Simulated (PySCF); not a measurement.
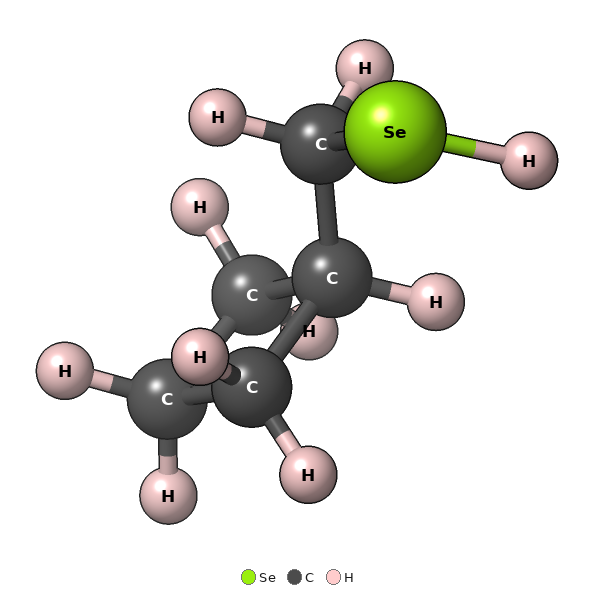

Ball-and-stick drawing of a structure. Every bond is drawn as one stick, whatever its order.

The computed structure is the end point of a PBE0-D3(BJ)/def2-SVP optimisation. No frequency run is at hand to confirm it as a minimum.

Count the atoms of each element.

C₅H₁₀Se, 16 atoms: 5 carbon, 10 hydrogen and 1 selenium.

Does it have rings?

Independent rings (smallest set): 1 of 4 members.

The parts below concern this one geometry. Atoms keep their numbers from picture to picture.

Symmetry

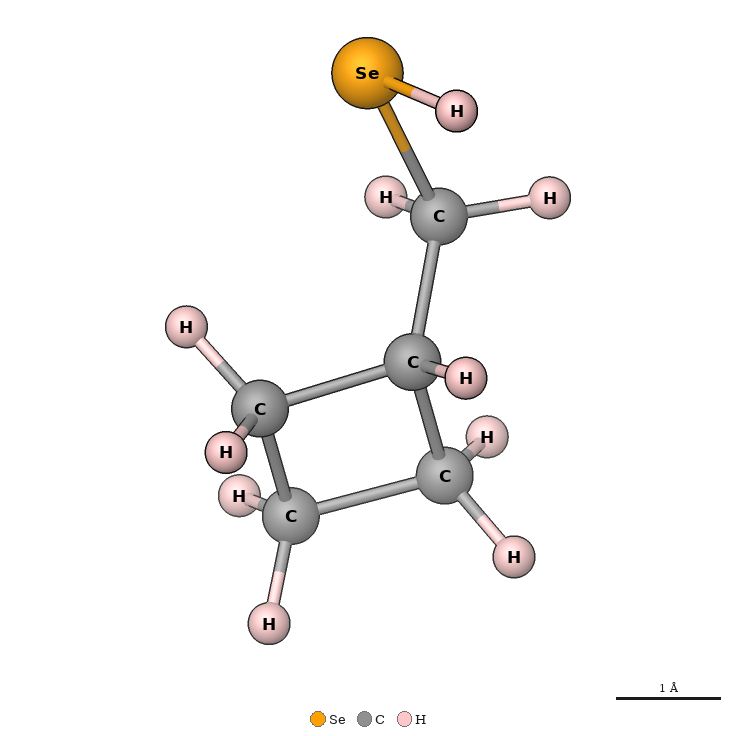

Atoms fade into the background with distance from the viewer. No frequency run is at hand to confirm it as a minimum. Masses are those of the most abundant isotopes; constants are for the rigid equilibrium geometry.

Classify the rotor and give the rotational constants (GHz).

An asymmetric top (C1): A = 7.10, B = 0.961, C = 0.898 GHz. Ray's parameter κ is −0.98, close to the prolate limit.

Bond orders

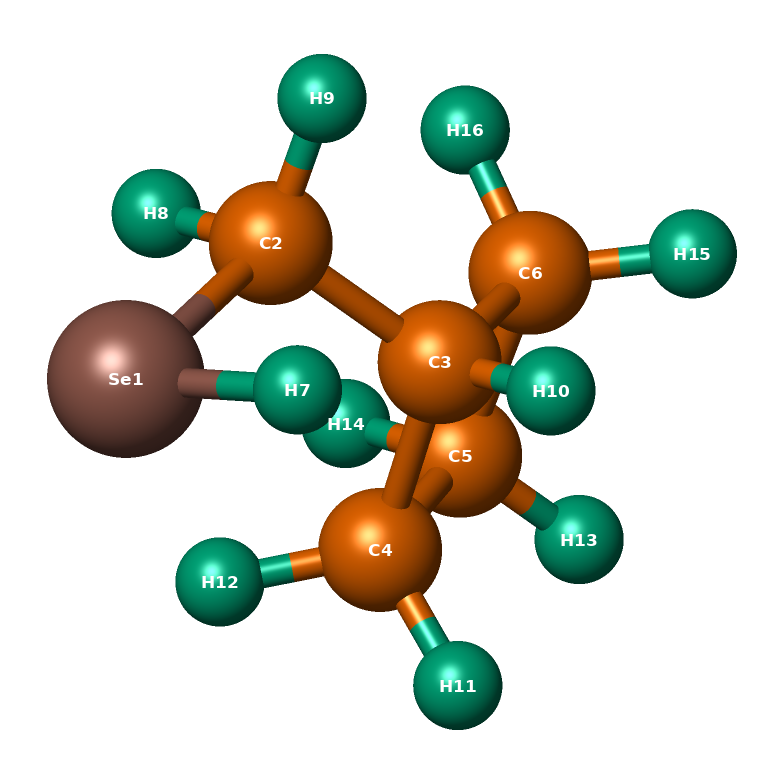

Every bond is drawn as one stick. No frequency run is at hand to confirm it as a minimum. Computed with PBE0/pcSseg-0 (PySCF 2.14.0).

List the Mayer bond orders of Se1–C2, C2–C3, C3–C4, C3–C6, C4–C5, C5–C6 (bonds between heavy atoms, one of each equivalent set).

```csv
bond,Mayer order,length (Å)
Se1–C2,0.98,1.957
C2–C3,0.92,1.513
C3–C4,0.94,1.546
C3–C6,0.93,1.552
C4–C5,0.97,1.544
C5–C6,0.98,1.543
```

NMR shielding

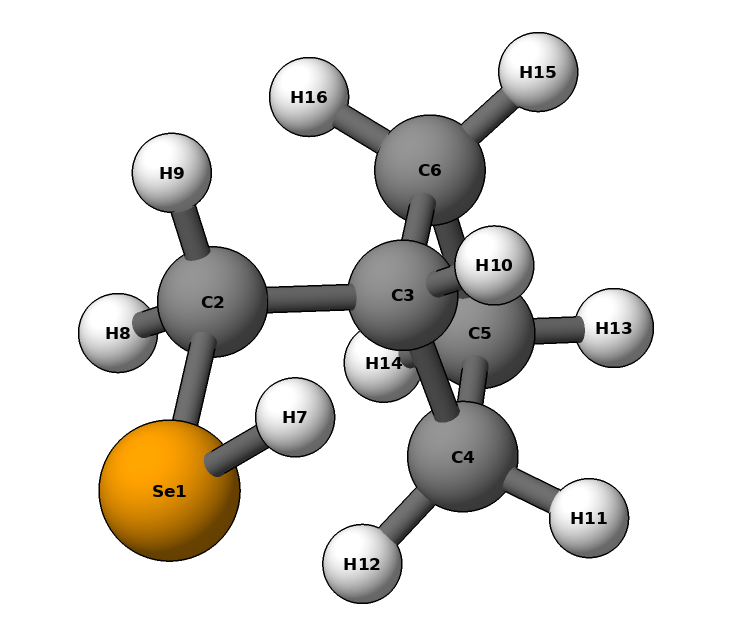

No frequency run is at hand to confirm it as a minimum. Level of theory: GIAO PBE0/pcSseg-0 NMR shielding, non-relativistic, gas phase (PySCF 2.14.0). Principal shieldings σ11 ≤ σ22 ≤ σ33, span Ω = σ33 − σ11, skew κ = 3(σiso − σ22)/Ω.

Give the shielding tensors of the C atoms.

```csv
atom,σ11,σ22,σ33,σiso,Ω,κ
C2,133.6,161.1,183.2,159.3,49.5,−0.11
C3,143.8,154.2,173.6,157.2,29.8,0.30
C4,149.1,156.9,190.8,165.6,41.7,0.62
C5,166.3,170.8,195.2,177.4,28.9,0.69
C6,146.0,156.9,191.1,164.6,45.1,0.52
```

Shieldings and span in ppm.

Charges

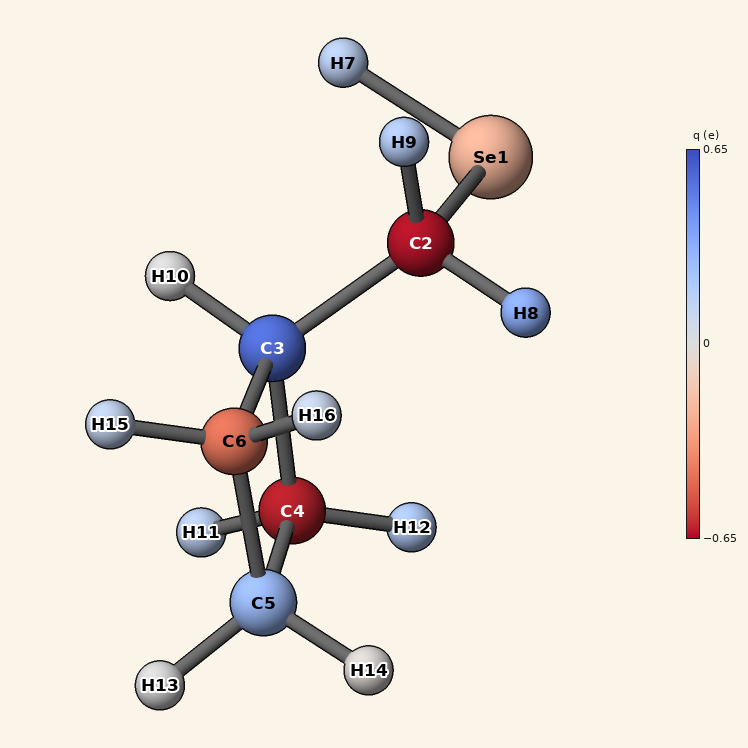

Atoms are coloured by their ESP-fitted charges. No frequency run is at hand to confirm it as a minimum. Properties computed with PBE0/aug-cc-pVDZ, gas phase (PySCF 2.14.0).

Which atom carries the highest charge (most positive or least negative)?

C3 (0.53 e).

And the lowest?

C2 (−0.63 e).

List the ESP-fitted charges.

| atom | value (e) |
| --- | --- |
| Se1 | −0.21 |
| C2 | −0.63 |
| C3 | 0.53 |
| C4 | −0.61 |
| C5 | 0.25 |
| C6 | −0.43 |
| H7 | 0.14 |
| H8 | 0.31 |
| H9 | 0.17 |
| H10 | 0.00 |
| H11 | 0.13 |
| H12 | 0.18 |
| H13 | 0.00 |
| H14 | −0.02 |
| H15 | 0.10 |
| H16 | 0.08 |

Wall-clock times with 16 atoms in the input: PBE0/pcSseg-0 NMR shielding, 8.6 s; PBE0/aug-cc-pVDZ NMR shielding, 40 s; PBE0-D3(BJ)/def2-SVP geometry optimisation, 42 s. They ran on one thread (processor not recorded). This isn't a like-for-like benchmark.
